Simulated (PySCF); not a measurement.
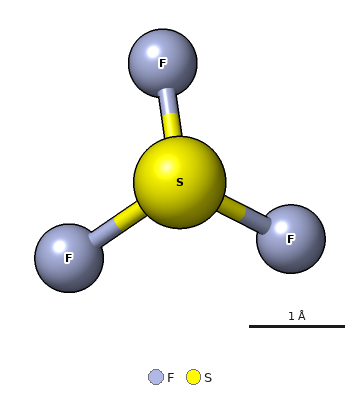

Figure 1. The starting structure (ball-and-stick view, seen on its broad side).

Geometry relaxation of SF3 (charge +1)

System: SF3, charge +1.
Method: PBE0/def2-TZVP, RKS, dispersion D4 (PySCF 2.14.0).

The atoms were displaced at random from an optimised geometry.

## Input (run.py)
```python
from pyscf import gto, dft
from pyscf.geomopt.geometric_solver import kernel as optimise

mol = gto.M(
    atom='start.xyz',
    charge=1,
    verbose=3,
    basis='def2-tzvp',
    max_memory=1860,
)

ks = dft.RKS(mol)
ks.xc = 'pbe0'
ks = ks.density_fit(auxbasis='def2-universal-jkfit')
ks.conv_tol = 1e-09
ks.grids.level = 4
ks.disp = 'd4'
ks.max_cycle = 100
converged, mol_eq = optimise(ks, maxsteps=100)
print('converged:', converged)
print(mol_eq.tostring())

ks.reset(mol_eq)
mol = mol_eq
ks.kernel()
energy = ks.e_tot
print('Final energy', energy)
```

## File start.xyz
```
4

F      0.650367     0.174219     1.143150
S      0.454470    -0.056990    -0.268991
F     -0.548274    -1.214858    -0.206486
F     -0.501957     1.103664    -0.606462
```

Run as:
```bash
OMP_NUM_THREADS=1 python run.py
```

## Log
```
#|     Arguments passed to driver run_optimizer():      |#
customengine              <pyscf.geomopt.geometric_solver.PySCFEngine object>
maxiter                   100
----------------------------------------------------------
Custom engine selected.
Bonds will be generated from interatomic distances less than 1.20 times sum of covalent radii
12 internal coordinates being used (instead of 12 Cartesians)
Internal coordinate system (atoms numbered from 1):
Distance 1-2
Distance 2-3
Distance 2-4
Angle 1-2-3
Angle 1-2-4
Angle 3-2-4
Translation-X 1-4
Translation-Y 1-4
Translation-Z 1-4
Rotation-A 1-4
Rotation-B 1-4
Rotation-C 1-4
<class 'geometric.internal.Distance'> : 3
<class 'geometric.internal.Angle'> : 3
<class 'geometric.internal.TranslationX'> : 1
<class 'geometric.internal.TranslationY'> : 1
<class 'geometric.internal.TranslationZ'> : 1
<class 'geometric.internal.RotationA'> : 1
<class 'geometric.internal.RotationB'> : 1
<class 'geometric.internal.RotationC'> : 1
> ===== Optimization Info: ====
> Job type: Energy minimization
> Maximum number of optimization cycles: 100
> Initial / maximum trust radius (Angstrom): 0.100 / 0.300
> Convergence Criteria:
> Will converge when all 5 criteria are reached:
>  |Delta-E| < 1.00e-06
>  RMS-Grad  < 3.00e-04
>  Max-Grad  < 4.50e-04
>  RMS-Disp  < 1.20e-03
>  Max-Disp  < 1.80e-03
> === End Optimization Info ===

Geometry optimization cycle 1
Cartesian coordinates (Angstrom)
 Atom        New coordinates             dX        dY        dZ
   F   0.650367   0.174219   1.143150    0.000000  0.000000  0.000000
   S   0.454470  -0.056990  -0.268991    0.000000  0.000000  0.000000
   F  -0.548274  -1.214858  -0.206486    0.000000  0.000000  0.000000
   F  -0.501957   1.103664  -0.606462    0.000000  0.000000  0.000000

WARN: Mole.unit (angstrom) is changed to Bohr

converged SCF energy = -697.066101191373
--------------- DFRKS_Scanner gradients ---------------
         x                y                z
0 F    -0.0069707503    -0.0100112163    -0.0555464400
1 S     0.0362396320     0.0060745611     0.0615155631
2 F    -0.0132471768    -0.0186286283     0.0013844492
3 F    -0.0160407816     0.0225824264    -0.0073563413
----------------------------------------------
cycle 1: E = -697.066101191  dE = -697.066  norm(grad) = 0.0985617
Step    0 : Gradient = 4.928e-02/7.165e-02 (rms/max) Energy = -697.0661011914
Hessian Eigenvalues: 5.00000e-02 5.00000e-02 5.00000e-02 ... 6.44648e-01 6.67121e-01 9.85346e-01

Geometry optimization cycle 2
Cartesian coordinates (Angstrom)
 Atom        New coordinates             dX        dY        dZ
   F   0.654198   0.181979   1.158318    0.003831  0.007760  0.015168
   S   0.455695  -0.060805  -0.282782    0.001225 -0.003815 -0.013791
   F  -0.552376  -1.189669  -0.216304   -0.004102  0.025189 -0.009818
   F  -0.502103   1.073804  -0.597904   -0.000146 -0.029860  0.008558
converged SCF energy = -697.069869958128
--------------- DFRKS_Scanner gradients ---------------
         x                y                z
0 F    -0.0045186560    -0.0036510142    -0.0240689015
1 S     0.0208980055     0.0017345284     0.0246489673
2 F    -0.0076690076    -0.0052481118     0.0006125879
3 F    -0.0087311138     0.0071719838    -0.0012016118
----------------------------------------------
cycle 2: E = -697.069869958  dE = -0.00376877  norm(grad) = 0.0433153
Step    1 : Displace = 2.357e-02/3.106e-02 (rms/max) Trust = 1.000e-01 (=) Grad = 2.166e-02/3.236e-02 (rms/max) E (change) = -697.0698699581 (-3.769e-03) Quality = 1.361
Hessian Eigenvalues: 4.99986e-02 5.00000e-02 5.00000e-02 ... 4.67214e-01 6.58387e-01 8.11709e-01

Geometry optimization cycle 3
Cartesian coordinates (Angstrom)
 Atom        New coordinates             dX        dY        dZ
   F   0.667409   0.182030   1.175689    0.013211  0.000051  0.017370
   S   0.430443  -0.058935  -0.287337   -0.025253  0.001870 -0.004555
   F  -0.546420  -1.195544  -0.221128    0.005956 -0.005875 -0.004824
   F  -0.494481   1.077126  -0.605277    0.007623  0.003323 -0.007373
converged SCF energy = -697.070652196401
--------------- DFRKS_Scanner gradients ---------------
         x                y                z
0 F     0.0033703422    -0.0003243386    -0.0010894486
1 S    -0.0100979177     0.0019434129     0.0055462675
2 F     0.0030921603    -0.0004674159    -0.0022547209
3 F     0.0036208954    -0.0011328345    -0.0022067986
----------------------------------------------
cycle 3: E = -697.070652196  dE = -0.000782238  norm(grad) = 0.0135383
Step    2 : Displace = 1.838e-02/2.598e-02 (rms/max) Trust = 1.414e-01 (+) Grad = 6.769e-03/1.168e-02 (rms/max) E (change) = -697.0706521964 (-7.822e-04) Quality = 0.707
Hessian Eigenvalues: 4.99941e-02 5.00000e-02 5.00000e-02 ... 4.70839e-01 6.57876e-01 7.82499e-01

Geometry optimization cycle 4
Cartesian coordinates (Angstrom)
 Atom        New coordinates             dX        dY        dZ
   F   0.655756   0.180038   1.170433   -0.011653 -0.001993 -0.005256
   S   0.442241  -0.060936  -0.297801    0.011798 -0.002001 -0.010465
   F  -0.546002  -1.187158  -0.214232    0.000418  0.008385  0.006896
   F  -0.494388   1.072086  -0.596204    0.000093 -0.005041  0.009074
converged SCF energy = -697.070809409244
--------------- DFRKS_Scanner gradients ---------------
         x                y                z
0 F    -0.0014498609    -0.0001583647     0.0000527886
1 S    -0.0007603698     0.0001715786    -0.0025492651
2 F     0.0010263377     0.0019048368     0.0010535210
3 F     0.0011621623    -0.0019083502     0.0014415478
----------------------------------------------
cycle 4: E = -697.070809409  dE = -0.000157213  norm(grad) = 0.0047009
Step    3 : Displace = 1.269e-02/1.581e-02 (rms/max) Trust = 1.414e-01 (=) Grad = 2.350e-03/2.666e-03 (rms/max) E (change) = -697.0708094092 (-1.572e-04) Quality = 0.668
Hessian Eigenvalues: 4.99837e-02 4.99999e-02 5.00000e-02 ... 5.28845e-01 6.57770e-01 7.90571e-01

Geometry optimization cycle 5
Cartesian coordinates (Angstrom)
 Atom        New coordinates             dX        dY        dZ
   F   0.660207   0.180933   1.172348    0.004451  0.000895  0.001915
   S   0.441521  -0.061186  -0.293617   -0.000720 -0.000250  0.004184
   F  -0.548206  -1.189356  -0.217947   -0.002205 -0.002198 -0.003715
   F  -0.495290   1.073324  -0.598577   -0.000902  0.001238 -0.002374
converged SCF energy = -697.070840760239
--------------- DFRKS_Scanner gradients ---------------
         x                y                z
0 F    -0.0000956315    -0.0000481516    -0.0006910818
1 S     0.0001140924     0.0001355829     0.0007053675
2 F    -0.0000329728     0.0000962174    -0.0000603052
3 F    -0.0000063751    -0.0001707156     0.0000412729
----------------------------------------------
cycle 5: E = -697.07084076  dE = -3.1351e-05  norm(grad) = 0.00103096
Step    4 : Displace = 4.273e-03/4.786e-03 (rms/max) Trust = 1.414e-01 (=) Grad = 5.155e-04/7.273e-04 (rms/max) E (change) = -697.0708407602 (-3.135e-05) Quality = 0.979
Hessian Eigenvalues: 4.98989e-02 4.99999e-02 5.00000e-02 ... 5.28528e-01 6.57726e-01 7.35801e-01

Geometry optimization cycle 6
Cartesian coordinates (Angstrom)
 Atom        New coordinates             dX        dY        dZ
   F   0.660480   0.179996   1.172693    0.000273 -0.000937  0.000345
   S   0.441361  -0.061331  -0.293968   -0.000160 -0.000145 -0.000351
   F  -0.548178  -1.189560  -0.217914    0.000029 -0.000203  0.000033
   F  -0.494538   1.074055  -0.598402    0.000752  0.000731  0.000175
converged SCF energy = -697.070841418233
--------------- DFRKS_Scanner gradients ---------------
         x                y                z
0 F    -0.0000257440    -0.0000218371    -0.0001861872
1 S    -0.0001203437     0.0000716669     0.0001831311
2 F     0.0000687505     0.0000326576     0.0000012304
3 F     0.0000561828    -0.0000689697    -0.0000029307
----------------------------------------------
cycle 6: E = -697.070841418  dE = -6.57994e-07  norm(grad) = 0.000320433
```

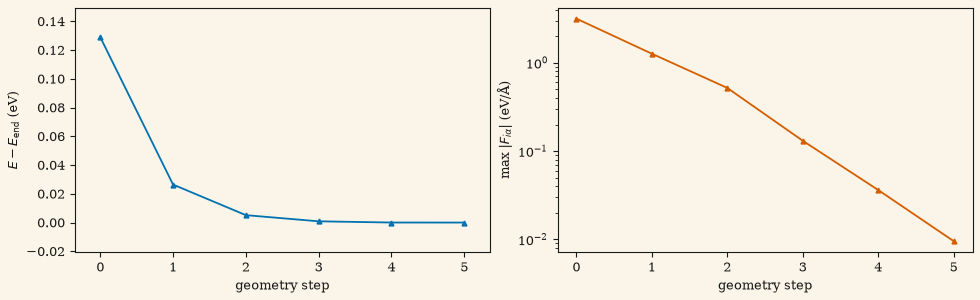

Figure 2. Progress of the relaxation, step by step (steps are counted from 0).

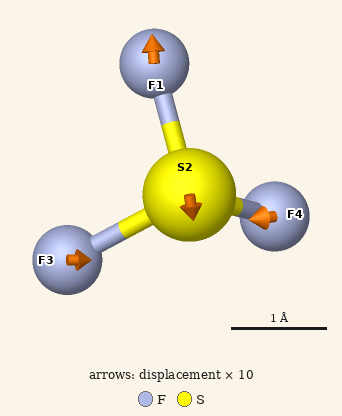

Figure 3. The starting structure with the displacements as orange arrows, magnified 10 times (ball-and-stick view, seen at a tilt). The two geometries are laid on each other by the best rigid fit. Over 5 geometry steps the energy falls by 0.129 eV. Largest force component: 3.2 eV/Å at the start, 0.0096 eV/Å at the end. The largest moves after the best rigid fit, 0.032 Å, are those of F1 and F4. By element the largest moves are F 0.032 Å, S 0.029 Å. Among the contacts that change: F1–S2 1.444 → 1.502 Å, S2–F4 1.541 → 1.503 Å, S2–F3 1.533 → 1.503 Å. (Atoms are counted from 1 in the order of the input.)

```
Step    5 : Displace = 4.943e-04/5.476e-04 (rms/max) Trust = 2.000e-01 (+) Grad = 1.602e-04/2.306e-04 (rms/max) E (change) = -697.0708414182 (-6.580e-07) Quality = 1.071
Hessian Eigenvalues: 4.98989e-02 4.99999e-02 5.00000e-02 ... 5.28528e-01 6.57726e-01 7.35801e-01
Converged! =D

converged: True
F           0.66048008        0.17999563        1.17269307
S           0.44136082       -0.06133138       -0.29396819
F          -0.54817769       -1.18955960       -0.21791368
F          -0.49453831        1.07405498       -0.59840184
converged SCF energy = -697.070841418315
Final energy -697.0708414183146
```

## Trajectory as extended XYZ (Å, eV, eV/Å), 6 frames, from step=0 to step=5
```
4
Properties=species:S:1:pos:R:3:forces:R:3 step=0 energy=-18968.13492
F     0.6504    0.1742    1.1432    0.3584   0.5148   2.8563
S     0.4545   -0.0570   -0.2690   -1.8635  -0.3124  -3.1633
F    -0.5483   -1.2149   -0.2065    0.6812   0.9579  -0.0712
F    -0.5020    1.1037   -0.6065    0.8248  -1.1612   0.3783
4
Properties=species:S:1:pos:R:3:forces:R:3 step=1 energy=-18968.23747
F     0.6542    0.1820    1.1583    0.2324   0.1877   1.2377
S     0.4557   -0.0608   -0.2828   -1.0746  -0.0892  -1.2675
F    -0.5524   -1.1897   -0.2163    0.3944   0.2699  -0.0315
F    -0.5021    1.0738   -0.5979    0.4490  -0.3688   0.0618
4
Properties=species:S:1:pos:R:3:forces:R:3 step=2 energy=-18968.25876
F     0.6674    0.1820    1.1757   -0.1733   0.0167   0.0560
S     0.4304   -0.0589   -0.2873    0.5193  -0.0999  -0.2852
F    -0.5464   -1.1955   -0.2211   -0.1590   0.0240   0.1159
F    -0.4945    1.0771   -0.6053   -0.1862   0.0583   0.1135
4
Properties=species:S:1:pos:R:3:forces:R:3 step=3 energy=-18968.26304
F     0.6558    0.1800    1.1704    0.0746   0.0081  -0.0027
S     0.4422   -0.0609   -0.2978    0.0391  -0.0088   0.1311
F    -0.5460   -1.1872   -0.2142   -0.0528  -0.0980  -0.0542
F    -0.4944    1.0721   -0.5962   -0.0598   0.0981  -0.0741
4
Properties=species:S:1:pos:R:3:forces:R:3 step=4 energy=-18968.26389
F     0.6602    0.1809    1.1723    0.0049   0.0025   0.0355
S     0.4415   -0.0612   -0.2936   -0.0059  -0.0070  -0.0363
F    -0.5482   -1.1894   -0.2179    0.0017  -0.0049   0.0031
F    -0.4953    1.0733   -0.5986    0.0003   0.0088  -0.0021
4
Properties=species:S:1:pos:R:3:forces:R:3 step=5 energy=-18968.26391
F     0.6605    0.1800    1.1727    0.0013   0.0011   0.0096
S     0.4414   -0.0613   -0.2940    0.0062  -0.0037  -0.0094
F    -0.5482   -1.1896   -0.2179   -0.0035  -0.0017  -0.0001
F    -0.4945    1.0741   -0.5984   -0.0029   0.0035   0.0002
```

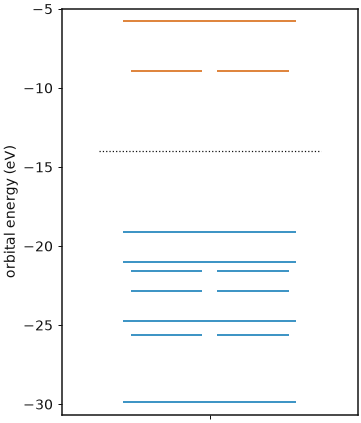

Figure 4. Orbital energies near the frontier; the dotted line parts filled from empty levels, and levels within 0.02 eV of each other stand side by side. Highest filled −19.10 eV, lowest empty −8.93 eV, 10.17 eV apart.

## Key numbers

- outcome: converged
- total energy: −697.070841 hartree
- dispersion energy: −0.001466 hartree
- basis functions: 130
- HOMO: −19.10 eV
- LUMO: −8.93 eV
- hardware: 1 thread of Arm Neoverse V2, 24 GiB of memory available, shared host
- wall time: 91 s
- peak memory: 1.2 GiB

## Remarks

Further notes kept with the run: dipole of an ion depends on the origin.
